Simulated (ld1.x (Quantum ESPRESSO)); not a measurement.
Pseudopotential generation for Fr (part 2 of 2)

Continued. System: francium (Fr, Z = 87), core [Rn], reference valence 6d1 7s0 7p0, valence charge 1. (This line and the method describe the unaltered input from which the odd one was made.) Method: ultrasoft potential, LDA (PZ), fully relativistic, made with ld1.x (Quantum ESPRESSO) 7.5.

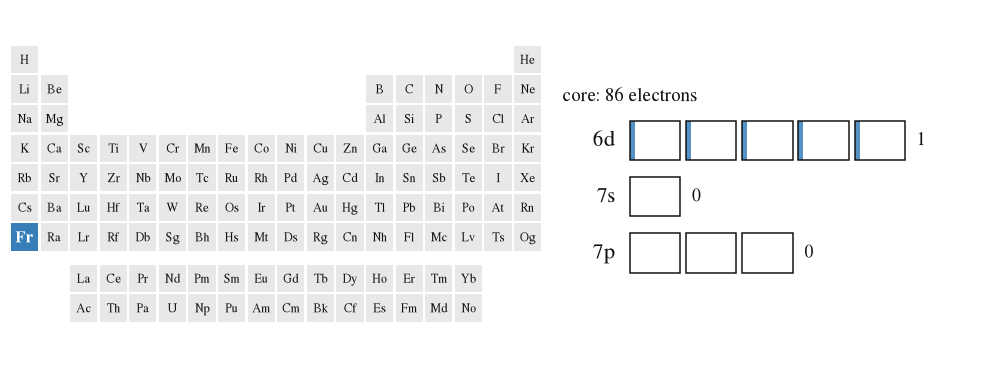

Left, the place of francium in the periodic table; right, the valence shells of the reference configuration: a box for each of the 2l + 1 orbitals, shaded by the share of the shell that is filled, with the electron count at the right. The shells are those of the unaltered input.

## The program's output, continued
```
     --------------------------- All-electron run ----------------------------

     Fr
     dirac relativistic calculation

     atomic number is 87.00
     dft =PZ   lsd =0 sic =0 latt =0  beta=0.20 tr2=1.0E-14
     Exchange-correlation= PZ
                           (   1   1   0   0   0   0   0)
     mesh =1287 r(mesh) = 100.39294 a.u. xmin = -7.00 dx = 0.01250
     1 Ry =  13.60569312 eV, c = 137.03599908

     n l j   nl                  e(Ry)          e(Ha)          e(eV)
     Spin orbit split results
     1 0 0.5 1S 1( 2.00)     -7433.3070     -3716.6535   -101135.2938
     2 0 0.5 2S 1( 2.00)     -1358.5656      -679.2828    -18484.2267
     2 1 0.5 2P 1( 2.00)     -1307.6966      -653.8483    -17792.1188
     2 1 1.5 2P 1( 4.00)     -1094.0209      -547.0105    -14884.9128
     3 0 0.5 3S 1( 2.00)      -335.0412      -167.5206     -4558.4675
     3 1 0.5 3P 1( 2.00)      -311.9673      -155.9837     -4244.5314
     3 1 1.5 3P 1( 4.00)      -263.4891      -131.7446     -3584.9521
     4 0 0.5 4S 1( 2.00)       -81.0017       -40.5008     -1102.0842
     4 1 0.5 4P 1( 2.00)       -70.8063       -35.4031      -963.3684
     4 1 1.5 4P 1( 4.00)       -58.5230       -29.2615      -796.2462
     3 2 1.5 3D 1( 4.00)      -226.1702      -113.0851     -3077.2023
     3 2 2.5 3D 1( 6.00)      -216.0650      -108.0325     -2939.7135
     5 0 0.5 5S 1( 2.00)       -16.2740        -8.1370      -221.4187
     5 1 0.5 5P 1( 2.00)       -12.5223        -6.2611      -170.3740
     5 1 1.5 5P 1( 4.00)        -9.8706        -4.9353      -134.2962
     4 2 1.5 4D 1( 4.00)       -42.0625       -21.0313      -572.2901
     4 2 2.5 4D 1( 6.00)       -39.7779       -19.8889      -541.2053
     6 0 0.5 6S 1( 2.00)        -2.1303        -1.0652       -28.9844
     5 2 1.5 5D 1( 4.00)        -4.4704        -2.2352       -60.8223
     5 2 2.5 5D 1( 6.00)        -4.1034        -2.0517       -55.8291
     4 3 2.5 4F 1( 6.00)       -18.2347        -9.1173      -248.0952
     4 3 3.5 4F 1( 8.00)       -17.6743        -8.8372      -240.4715
     6 1 0.5 6P 1( 2.00)        -1.1937        -0.5968       -16.2407
     6 1 1.5 6P 1( 4.00)        -0.8537        -0.4269       -11.6158
     6 2 1.5 6D 1( 0.40)        -0.0522        -0.0261        -0.7105
     6 2 2.5 6D 1( 0.60)        -0.0460        -0.0230        -0.6252
     7 0 0.5 7S 1( 0.00)        -0.1933        -0.0966        -2.6294
     7 1 0.5 7P 1( 0.00)        -0.0837        -0.0419        -1.1389
     7 1 1.5 7P 1( 0.00)        -0.0682        -0.0341        -0.9273
     Averaged results
     1 0     1S 1( 2.00)     -7433.3070     -3716.6535   -101135.2938
     2 0     2S 1( 2.00)     -1358.5656      -679.2828    -18484.2267
     2 1     2P 1( 6.00)     -1165.2461      -582.6231    -15853.9814
     3 0     3S 1( 2.00)      -335.0412      -167.5206     -4558.4675
     3 1     3P 1( 6.00)      -279.6485      -139.8243     -3804.8119
     4 0     4S 1( 2.00)       -81.0017       -40.5008     -1102.0842
     4 1     4P 1( 6.00)       -62.6174       -31.3087      -851.9536
     3 2     3D 1(10.00)      -220.1071      -110.0535     -2994.7090
     5 0     5S 1( 2.00)       -16.2740        -8.1370      -221.4187
     5 1     5P 1( 6.00)       -10.7545        -5.3772      -146.3222
     4 2     4D 1(10.00)       -40.6917       -20.3459      -553.6392
     6 0     6S 1( 2.00)        -2.1303        -1.0652       -28.9844
     5 2     5D 1(10.00)        -4.2502        -2.1251       -57.8264
     4 3     4F 1(14.00)       -17.9145        -8.9572      -243.7388
     6 1     6P 1( 6.00)        -0.9671        -0.4835       -13.1574
     6 2     6D 1( 1.00)        -0.0485        -0.0242        -0.6593
     7 0     7S 1( 0.00)        -0.1933        -0.0966        -2.6294
     7 1     7P 1( 0.00)        -0.0733        -0.0367        -0.9978

     final scf error:  2.4E-15 reached in  28 iterations

     Etot =  -48632.177430 Ry,  -24316.088715 Ha, -661674.482016 eV

     Ekin =   58012.684546 Ry,   29006.342273 Ha,  789302.783178 eV
     Encl = -124242.745627 Ry,  -62121.372813 Ha,-1690408.669758 eV
     Eh   =   18438.480295 Ry,    9219.240148 Ha,  250868.304550 eV
     Exc  =    -840.596645 Ry,    -420.298322 Ha,  -11436.899986 eV

     normalization and overlap integrals

     s(1S/1S) =  1.000000  <r> =   0.0148  <r2> =    0.0003  r(max) =   0.0090
     s(2S/2S) =  1.000000  <r> =   0.0615  <r2> =    0.0045  r(max) =   0.0528
     s(2P/2P) =  1.000000  <r> =   0.0501  <r2> =    0.0032  r(max) =   0.0386
     s(2P/2P) =  1.000000  <r> =   0.0597  <r2> =    0.0043  r(max) =   0.0466
     s(3S/3S) =  1.000000  <r> =   0.1599  <r2> =    0.0294  r(max) =   0.1491
     s(3P/3P) =  1.000000  <r> =   0.1507  <r2> =    0.0266  r(max) =   0.1383
     s(3P/3P) =  1.000000  <r> =   0.1680  <r2> =    0.0328  r(max) =   0.1548
     s(4S/4S) =  1.000000  <r> =   0.3501  <r2> =    0.1386  r(max) =   0.3317
     s(4P/4P) =  1.000000  <r> =   0.3496  <r2> =    0.1393  r(max) =   0.3276
     s(4P/4P) =  1.000000  <r> =   0.3853  <r2> =    0.1687  r(max) =   0.3621
     s(3D/3D) =  1.000000  <r> =   0.1453  <r2> =    0.0248  r(max) =   0.1205
     s(3D/3D) =  1.000000  <r> =   0.1505  <r2> =    0.0265  r(max) =   0.1236
     s(5S/5S) =  1.000000  <r> =   0.7499  <r2> =    0.6294  r(max) =   0.7023
     s(5P/5P) =  1.000000  <r> =   0.7885  <r2> =    0.6993  r(max) =   0.7291
     s(5P/5P) =  1.000000  <r> =   0.8720  <r2> =    0.8550  r(max) =   0.8058
     s(4D/4D) =  1.000000  <r> =   0.3852  <r2> =    0.1712  r(max) =   0.3531
     s(4D/4D) =  1.000000  <r> =   0.3962  <r2> =    0.1809  r(max) =   0.3621
     s(6S/6S) =  1.000000  <r> =   1.7624  <r2> =    3.4859  r(max) =   1.5826
     s(5D/5D) =  1.000000  <r> =   1.0169  <r2> =    1.1813  r(max) =   0.8906
     s(5D/5D) =  1.000000  <r> =   1.0501  <r2> =    1.2602  r(max) =   0.9246
     s(4F/4F) =  1.000000  <r> =   0.3945  <r2> =    0.1840  r(max) =   0.3116
     s(4F/4F) =  1.000000  <r> =   0.4002  <r2> =    0.1892  r(max) =   0.3156
     s(6P/6P) =  1.000000  <r> =   2.0512  <r2> =    4.7712  r(max) =   1.7711
     s(6P/6P) =  1.000000  <r> =   2.3523  <r2> =    6.2953  r(max) =   2.0069
     s(6D/6D) =  1.000000  <r> =   6.3744  <r2> =   51.8705  r(max) =   3.8443
     s(6D/6D) =  1.000000  <r> =   6.9478  <r2> =   61.1605  r(max) =   4.2486
     s(7S/7S) =  1.000000  <r> =   5.3889  <r2> =   33.2267  r(max) =   4.4664
     s(7P/7P) =  1.000000  <r> =   7.7729  <r2> =   69.4435  r(max) =   6.4179
     s(7P/7P) =  1.000000  <r> =   8.8123  <r2> =   88.5060  r(max) =   7.4565

     ------------------------ End of All-electron run ------------------------

     Computing logarithmic derivative in   4.72497

       Warning: n=1, l=0 expected 0 nodes, found 1
       Setting wfc to zero for this iteration
       (This warning will only be printed once per wavefunction)

       Zero norm: self consistency problem; state:  3 (l=  0, j=0.5)

       Warning: n=2, l=1 expected 0 nodes, found 1
       Setting wfc to zero for this iteration
       (This warning will only be printed once per wavefunction)

       Zero norm: self consistency problem; state:  4 (l=  1, j=0.5)
       Zero norm: self consistency problem; state:  5 (l=  1, j=1.5)
     Computing logarithmic derivative in   4.72497
     Computing the partial wave expansion
     R is outside the sphere for l=    0 j= 0.50
     R is outside the sphere for l=    0 j= 0.50
     R is outside the sphere for l=    1 j= 0.50
     R is outside the sphere for l=    1 j= 0.50
     R is outside the sphere for l=    1 j= 1.50
     R is outside the sphere for l=    1 j= 1.50
     R is outside the sphere for l=    2 j= 1.50
     R is outside the sphere for l=    2 j= 1.50
     R is outside the sphere for l=    2 j= 2.50
     R is outside the sphere for l=    2 j= 2.50
     R is outside the sphere for l=    3 j= 2.50
     R is outside the sphere for l=    3 j= 2.50
     R is outside the sphere for l=    3 j= 3.50
     R is outside the sphere for l=    3 j= 3.50

     ---------------------- Testing the pseudopotential ----------------------

     Fr
     dirac relativistic calculation

     atomic number is 87.00   valence charge is  1.00
     dft =PZ   lsd =0 sic =0 latt =0  beta=0.20 tr2=1.0E-14
     mesh =1287 r(mesh) = 100.39294 xmin = -7.00 dx = 0.01250

     n l  j  nl             e AE (Ry)       e PS (Ry)    De AE-PS (Ry)
     3 2 1.5 6D   1( 0.40)       -0.05222       -0.05222       -0.00000
     3 2 2.5 6D   1( 0.60)       -0.04595       -0.04595        0.00000
     1 0 0.5 7S   1( 0.00)       -0.19326       -0.19326        0.00000
     2 1 0.5 7P   1( 0.00)       -0.08370       -0.08370        0.00000
     2 1 1.5 7P   1( 0.00)       -0.06815       -0.06815        0.00000

     eps = 9.3E-18  iter =  3

     Etot =  -48632.177430 Ry,  -24316.088715 Ha, -661674.482016 eV
     Etotps =   -12.226633 Ry,      -6.113316 Ha,    -166.351811 eV

     Ekin =       0.343786 Ry,       0.171893 Ha,       4.677451 eV
     Encl =      -0.427959 Ry,      -0.213980 Ha,      -5.822681 eV
     Ehrt =       0.137643 Ry,       0.068821 Ha,       1.872725 eV
     Ecxc =     -12.314193 Ry,      -6.157096 Ha,    -167.543124 eV
     (Ecc =     -12.061765 Ry,      -6.030883 Ha,    -164.108680 eV)
     Epseu=       0.034090 Ry,       0.017045 Ha,       0.463818 eV

     ---------------------- End of pseudopotential test ----------------------
```

## Outcome

- outcome: generated; ld1.x warns of wrong node counts
- hardware: 1 CPU thread, shared host
- wall time: 1.9 s

## What is odd here

One thing in this input was made odd on purpose: pseudo principal number of 7P raised by one. The program ran to the end. The all-electron atom is untouched: its total energy equals that from the unaltered input (−48632.1774 Ry). The pseudo-atom's energy and levels in the reference configuration are also those from the unaltered input, so the oddity leaves no trace there. The pseudo-atom meets the occupied all-electron levels that the test lists within 0.00001 Ry. No test for ghost states or cutoffs was run on this potential, so its soundness isn't shown. ld1.x warns that it found 1 node in place of 0 for 7s and 1 node in place of 0 for 7p. It picks states by counting nodes, so it can end on another state than the one meant. The reference test prints no difference at all for these shells, which can mean that ld1.x kept the all-electron value without solving for the state.
